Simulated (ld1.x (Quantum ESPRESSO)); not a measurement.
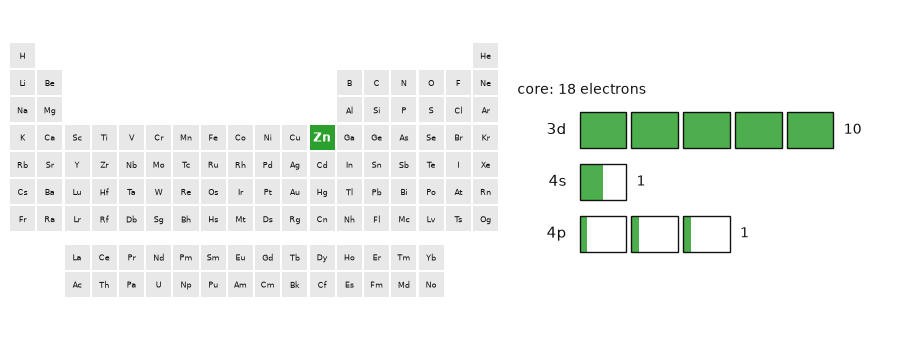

Left, the place of zinc in the periodic table; right, the valence shells of the reference configuration: a box for each of the 2l + 1 orbitals, shaded by the share of the shell that is filled, with the electron count at the right.

**Pseudopotential generation: Zn (part 1 of 2)**

- system: zinc (Zn, Z = 30), core [Ar], reference valence 3d10 4s1 4p1, valence charge 12.
- method: RRKJ potential, LDA (PZ), scalar-relativistic, made with ld1.x (Quantum ESPRESSO) 7.5

## Log
```
     Program LD1 v.7.5
     --------------------------- All-electron run ----------------------------

     Zn
     scalar relativistic calculation

     atomic number is 30.00
     dft =PZ   lsd =0 sic =0 latt =0  beta=0.20 tr2=1.0E-14
     Exchange-correlation= PZ
                           (   1   1   0   0   0   0   0)
     mesh =1201 r(mesh) =  99.36527 a.u. xmin = -7.00 dx = 0.01250
     1 Ry =  13.60569312 eV, c = 137.03599908

     n l     nl                  e(Ry)          e(Ha)          e(eV)
     1 0     1S 1( 2.00)      -698.9312      -349.4656     -9509.4435
     2 0     2S 1( 2.00)       -85.1326       -42.5663     -1158.2878
     2 1     2P 1( 6.00)       -73.9085       -36.9542     -1005.5759
     3 0     3S 1( 2.00)        -9.6165        -4.8082      -130.8389
     3 1     3P 1( 6.00)        -6.2826        -3.1413       -85.4793
     3 2     3D 1(10.00)        -0.9255        -0.4628       -12.5926
     4 0     4S 1( 1.00)        -0.5619        -0.2810        -7.6453
     4 1     4P 1( 1.00)        -0.1659        -0.0830        -2.2578

     final scf error:  8.7E-15 reached in  25 iterations

     Etot =   -3586.251149 Ry,   -1793.125574 Ha,  -48793.432591 eV

     Ekin =    3641.902321 Ry,    1820.951161 Ha,   49550.605367 eV
     Encl =   -8643.090320 Ry,   -4321.545160 Ha, -117595.234531 eV
     Eh   =    1552.317223 Ry,     776.158611 Ha,   21120.351761 eV
     Exc  =    -137.380372 Ry,     -68.690186 Ha,   -1869.155187 eV

     normalization and overlap integrals

     s(1S/1S) =  1.000000  <r> =   0.0504  <r2> =    0.0034  r(max) =   0.0329
     s(2S/2S) =  1.000000  <r> =   0.2266  <r2> =    0.0606  r(max) =   0.1894
     s(2P/2P) =  1.000000  <r> =   0.1985  <r2> =    0.0483  r(max) =   0.1513
     s(3S/3S) =  1.000000  <r> =   0.6825  <r2> =    0.5387  r(max) =   0.5908
     s(3P/3P) =  1.000000  <r> =   0.7142  <r2> =    0.6035  r(max) =   0.5908
     s(3D/3D) =  1.000000  <r> =   0.9039  <r2> =    1.1039  r(max) =   0.5620
     s(4S/4S) =  1.000000  <r> =   2.5446  <r2> =    7.5699  r(max) =   2.0366
     s(4P/4P) =  1.000000  <r> =   3.8195  <r2> =   17.6418  r(max) =   2.8542

     ------------------------ End of All-electron run ------------------------

     --------------------- Generating NC pseudopotential ---------------------

      Generating local pot.: lloc=2, matching radius rcloc =   1.2500

      Computing core charge for nlcc:

       r > 0.33 : true rho core
       r < 0.33 : rho core = a sin(br)/r    a=  61.55  b=   7.37

      Integrated core pseudo-charge :  11.15

      Wfc   4S  rcut= 1.731  Estimated cut-off energy=       14.06 Ry
      Using 4 Bessel functions for this wfc, rho(0) = 0.001
      This function has    0 nodes for 0 < r <    1.731

      Wfc   4P  rcut= 2.223  Estimated cut-off energy=       34.67 Ry
      This function has    0 nodes for 0 < r <    2.223

     ------------------- End of pseudopotential generation -------------------

     --------------------------- All-electron run ----------------------------

     Zn
     scalar relativistic calculation

     atomic number is 30.00
     dft =PZ   lsd =0 sic =0 latt =0  beta=0.20 tr2=1.0E-14
     Exchange-correlation= PZ
                           (   1   1   0   0   0   0   0)
     mesh =1201 r(mesh) =  99.36527 a.u. xmin = -7.00 dx = 0.01250
     1 Ry =  13.60569312 eV, c = 137.03599908

     n l     nl                  e(Ry)          e(Ha)          e(eV)
     1 0     1S 1( 2.00)      -698.9312      -349.4656     -9509.4435
     2 0     2S 1( 2.00)       -85.1326       -42.5663     -1158.2878
     2 1     2P 1( 6.00)       -73.9085       -36.9542     -1005.5759
     3 0     3S 1( 2.00)        -9.6165        -4.8082      -130.8389
     3 1     3P 1( 6.00)        -6.2826        -3.1413       -85.4793
     3 2     3D 1(10.00)        -0.9255        -0.4628       -12.5926
     4 0     4S 1( 1.00)        -0.5619        -0.2810        -7.6453
     4 1     4P 1( 1.00)        -0.1659        -0.0830        -2.2578

     final scf error:  8.7E-15 reached in  25 iterations

     Etot =   -3586.251149 Ry,   -1793.125574 Ha,  -48793.432591 eV

     Ekin =    3641.902321 Ry,    1820.951161 Ha,   49550.605367 eV
     Encl =   -8643.090320 Ry,   -4321.545160 Ha, -117595.234531 eV
     Eh   =    1552.317223 Ry,     776.158611 Ha,   21120.351761 eV
     Exc  =    -137.380372 Ry,     -68.690186 Ha,   -1869.155187 eV

     normalization and overlap integrals

     s(1S/1S) =  1.000000  <r> =   0.0504  <r2> =    0.0034  r(max) =   0.0329
     s(2S/2S) =  1.000000  <r> =   0.2266  <r2> =    0.0606  r(max) =   0.1894
     s(2P/2P) =  1.000000  <r> =   0.1985  <r2> =    0.0483  r(max) =   0.1513
     s(3S/3S) =  1.000000  <r> =   0.6825  <r2> =    0.5387  r(max) =   0.5908
     s(3P/3P) =  1.000000  <r> =   0.7142  <r2> =    0.6035  r(max) =   0.5908
     s(3D/3D) =  1.000000  <r> =   0.9039  <r2> =    1.1039  r(max) =   0.5620
     s(4S/4S) =  1.000000  <r> =   2.5446  <r2> =    7.5699  r(max) =   2.0366
     s(4P/4P) =  1.000000  <r> =   3.8195  <r2> =   17.6418  r(max) =   2.8542

     ------------------------ End of All-electron run ------------------------

     Computing logarithmic derivative in   2.44140
     Computing logarithmic derivative in   2.44140
     Computing the partial wave expansion
     R is outside the sphere for l=    0 j= 0.00
     R is outside the sphere for l=    1 j= 0.00
       no projector for channel:   2

     ---------------------- Testing the pseudopotential ----------------------

     Zn
     scalar relativistic calculation

     atomic number is 30.00   valence charge is 12.00
     dft =PZ   lsd =0 sic =0 latt =0  beta=0.20 tr2=1.0E-14
     mesh =1201 r(mesh) =  99.36527 xmin = -7.00 dx = 0.01250

     n l     nl             e AE (Ry)        e PS (Ry)    De AE-PS (Ry)
     3 2     3D   1(10.00)       -0.92554       -0.92555        0.00001
     1 0     4S   1( 1.00)       -0.56192       -0.56192        0.00000
     2 1     4P   1( 1.00)       -0.16595       -0.16595       -0.00000

     eps = 8.3E-15  iter = 25

     Etot =   -3586.251149 Ry,   -1793.125574 Ha,  -48793.432591 eV
     Etotps =  -152.809067 Ry,     -76.404534 Ha,   -2079.073278 eV

     Ekin =     172.229675 Ry,      86.114838 Ha,    2343.304111 eV
     Encl =    -388.075493 Ry,    -194.037747 Ha,   -5280.036073 eV
     Ehrt =     116.856309 Ry,      58.428155 Ha,    1589.911085 eV
     Ecxc =     -54.416805 Ry,     -27.208403 Ha,    -740.378355 eV
     (Ecc =     -28.765886 Ry,     -14.382943 Ha,    -391.379811 eV)
     Epseu=       0.597247 Ry,       0.298623 Ha,       8.125954 eV

     ---------------------- End of pseudopotential test ----------------------
```

## Output of the test run (extracts)
```
     ---------------------- Testing the pseudopotential ----------------------

     Zn
     scalar relativistic calculation

     atomic number is 30.00   valence charge is 12.00
     dft =PZ   lsd =0 sic =0 latt =0  beta=0.20 tr2=1.0E-14
     mesh =1201 r(mesh) =  99.36527 xmin = -7.00 dx = 0.01250

     n l     nl             e AE (Ry)        e PS (Ry)    De AE-PS (Ry)
     3 2     3D   1(10.00)       -0.92554       -0.92555        0.00001
     1 0     4S   1( 1.00)       -0.56192       -0.56192        0.00000
     2 1     4P   1( 1.00)       -0.16595       -0.16595       -0.00000

     eps = 7.9E-16  iter = 19

     Etot =   -3586.251149 Ry,   -1793.125574 Ha,  -48793.432591 eV
     Etotps =  -152.809068 Ry,     -76.404534 Ha,   -2079.073291 eV

     Ekin =     172.229676 Ry,      86.114838 Ha,    2343.304118 eV
     Encl =    -388.075495 Ry,    -194.037747 Ha,   -5280.036090 eV
     Ehrt =     116.856309 Ry,      58.428155 Ha,    1589.911084 eV
     Ecxc =     -54.416805 Ry,     -27.208403 Ha,    -740.378356 eV
     (Ecc =     -28.765886 Ry,     -14.382943 Ha,    -391.379811 eV)
     Epseu=       0.597247 Ry,       0.298623 Ha,       8.125953 eV

     ---------------------- End of pseudopotential test ----------------------

     ---------------------- Testing the pseudopotential ----------------------

     Zn
     scalar relativistic calculation

     atomic number is 30.00   valence charge is 12.00
     dft =PZ   lsd =0 sic =0 latt =0  beta=0.20 tr2=1.0E-14
     mesh =1201 r(mesh) =  99.36527 xmin = -7.00 dx = 0.01250

     n l     nl             e AE (Ry)        e PS (Ry)    De AE-PS (Ry)
     3 2     3D   1(10.00)       -0.76600       -0.76754        0.00154
     1 0     4S   1( 2.00)       -0.45758       -0.45725       -0.00033
     2 1     4P   1( 0.00)       -0.09070       -0.09071        0.00001

     eps = 1.0E-14  iter = 24

     Etot =   -3586.632149 Ry,   -1793.316075 Ha,  -48798.616369 eV
     Etotps =  -153.189933 Ry,     -76.594966 Ha,   -2084.255212 eV
     dEtot_ae =      -0.381001 Ry
     dEtot_ps =      -0.380864 Ry,   Delta E=      -0.000136 Ry

     Ekin =     171.417514 Ry,      85.708757 Ha,    2332.254087 eV
     Encl =    -389.603765 Ry,    -194.801882 Ha,   -5300.829263 eV
     Ehrt =     118.673725 Ry,      59.336862 Ha,    1614.638282 eV
     Ecxc =     -54.542737 Ry,     -27.271369 Ha,    -742.091747 eV
     (Ecc =     -28.765886 Ry,     -14.382943 Ha,    -391.379811 eV)
     Epseu=       0.865331 Ry,       0.432666 Ha,      11.773429 eV

     ---------------------- End of pseudopotential test ----------------------

     ---------------------- Testing the pseudopotential ----------------------

     Zn
     scalar relativistic calculation

     atomic number is 30.00   valence charge is 12.00
     dft =PZ   lsd =0 sic =0 latt =0  beta=0.20 tr2=1.0E-14
     mesh =1201 r(mesh) =  99.36527 xmin = -7.00 dx = 0.01250

     n l     nl             e AE (Ry)        e PS (Ry)    De AE-PS (Ry)
     3 2     3D   1(10.00)       -1.47867       -1.47536       -0.00331
     1 0     4S   1( 1.00)       -1.05453       -1.05500        0.00048
     2 1     4P   1( 0.00)       -0.58792       -0.58832        0.00040

     eps = 9.9E-15  iter = 20

     Etot =   -3585.883189 Ry,   -1792.941594 Ha,  -48788.426244 eV
     Etotps =  -152.440951 Ry,     -76.220476 Ha,   -2074.064799 eV
     dEtot_ae =       0.367960 Ry
     dEtot_ps =       0.368117 Ry,   Delta E=      -0.000158 Ry

     Ekin =     172.270672 Ry,      86.135336 Ha,    2343.861897 eV
     Encl =    -381.711419 Ry,    -190.855709 Ha,   -5193.448427 eV
     Ehrt =     110.569130 Ry,      55.284565 Ha,    1504.369648 eV
     Ecxc =     -54.129095 Ry,     -27.064548 Ha,    -736.463856 eV
     (Ecc =     -28.765886 Ry,     -14.382943 Ha,    -391.379811 eV)
     Epseu=       0.559761 Ry,       0.279881 Ha,       7.615939 eV

     ---------------------- End of pseudopotential test ----------------------

     ---------------------- Testing the pseudopotential ----------------------

     Zn
     scalar relativistic calculation

     atomic number is 30.00   valence charge is 12.00
     dft =PZ   lsd =0 sic =0 latt =0  beta=0.20 tr2=1.0E-14
     mesh =1201 r(mesh) =  99.36527 xmin = -7.00 dx = 0.01250

     n l     nl             e AE (Ry)        e PS (Ry)    De AE-PS (Ry)
     3 2     3D   1(10.00)       -2.29479       -2.28611       -0.00868  !
     1 0     4S   1( 0.00)       -1.70832       -1.71240        0.00408
     2 1     4P   1( 0.00)       -1.15374       -1.15374        0.00000

     eps = 9.0E-15  iter = 16

     Etot =   -3584.503714 Ry,   -1792.251857 Ha,  -48769.657528 eV
     Etotps =  -151.059472 Ry,     -75.529736 Ha,   -2055.268821 eV
     dEtot_ae =       1.747435 Ry
     dEtot_ps =       1.749596 Ry,   Delta E=      -0.002161 Ry

     Ekin =     173.498068 Ry,      86.749034 Ha,    2360.561467 eV
     Encl =    -372.849082 Ry,    -186.424541 Ha,   -5072.870192 eV
     Ehrt =     101.994550 Ry,      50.997275 Ha,    1387.706548 eV
     Ecxc =     -53.703008 Ry,     -26.851504 Ha,    -730.666645 eV
     (Ecc =     -28.765886 Ry,     -14.382943 Ha,    -391.379811 eV)

     ---------------------- End of pseudopotential test ----------------------

     ---------------------- Testing the pseudopotential ----------------------

     Zn
     scalar relativistic calculation

     atomic number is 30.00   valence charge is 12.00
     dft =PZ   lsd =0 sic =0 latt =0  beta=0.20 tr2=1.0E-14
     mesh =1201 r(mesh) =  99.36527 xmin = -7.00 dx = 0.01250

     n l     nl             e AE (Ry)        e PS (Ry)    De AE-PS (Ry)
     3 2     3D   1(10.00)       -1.10705       -1.10632       -0.00072
     1 0     4S   1( 1.50)       -0.74555       -0.74543       -0.00012
     2 1     4P   1( 0.00)       -0.32517       -0.32521        0.00005

     eps = 8.5E-16  iter = 21

     Etot =   -3586.332408 Ry,   -1793.166204 Ha,  -48794.538186 eV
     Etotps =  -152.890284 Ry,     -76.445142 Ha,   -2080.178287 eV
     dEtot_ae =      -0.081260 Ry
     dEtot_ps =      -0.081216 Ry,   Delta E=      -0.000044 Ry

     Ekin =     171.802154 Ry,      85.901077 Ha,    2337.487379 eV
     Encl =    -385.807104 Ry,    -192.903552 Ha,   -5249.173068 eV
     Ehrt =     114.715977 Ry,      57.357988 Ha,    1560.790377 eV
     Ecxc =     -54.341402 Ry,     -27.170701 Ha,    -739.352440 eV
     (Ecc =     -28.765886 Ry,     -14.382943 Ha,    -391.379811 eV)
     Epseu=       0.740092 Ry,       0.370046 Ha,      10.069466 eV

     ---------------------- End of pseudopotential test ----------------------

     ---------------------- Testing the pseudopotential ----------------------

     Zn
     scalar relativistic calculation

     atomic number is 30.00   valence charge is 12.00
     dft =PZ   lsd =0 sic =0 latt =0  beta=0.20 tr2=1.0E-14
     mesh =1201 r(mesh) =  99.36527 xmin = -7.00 dx = 0.01250

     n l     nl             e AE (Ry)        e PS (Ry)    De AE-PS (Ry)
     3 2     3D   1(10.00)       -1.60833       -1.60498       -0.00335
     1 0     4S   1( 0.00)       -1.13704       -1.13819        0.00115
     2 1     4P   1( 1.00)       -0.65816       -0.65872        0.00057

     eps = 3.0E-15  iter = 39

     Etot =   -3585.411066 Ry,   -1792.705533 Ha,  -48782.002680 eV
     Etotps =  -151.968472 Ry,     -75.984236 Ha,   -2067.636399 eV
     dEtot_ae =       0.840083 Ry
     dEtot_ps =       0.840596 Ry,   Delta E=      -0.000513 Ry

     Ekin =     173.187379 Ry,      86.593689 Ha,    2356.334327 eV
     Encl =    -380.505116 Ry,    -190.252558 Ha,   -5177.035843 eV
     Ehrt =     109.161905 Ry,      54.580952 Ha,    1485.223376 eV
     Ecxc =     -54.018932 Ry,     -27.009466 Ha,    -734.965006 eV
     (Ecc =     -28.765886 Ry,     -14.382943 Ha,    -391.379811 eV)
     Epseu=       0.206292 Ry,       0.103146 Ha,       2.806748 eV

     ---------------------- End of pseudopotential test ----------------------
```

(Continued in part 2.) Outcome of the run: generated, with a ghost state.

The calculation behind this took 1.4 s of wall time on one thread (processor not recorded).
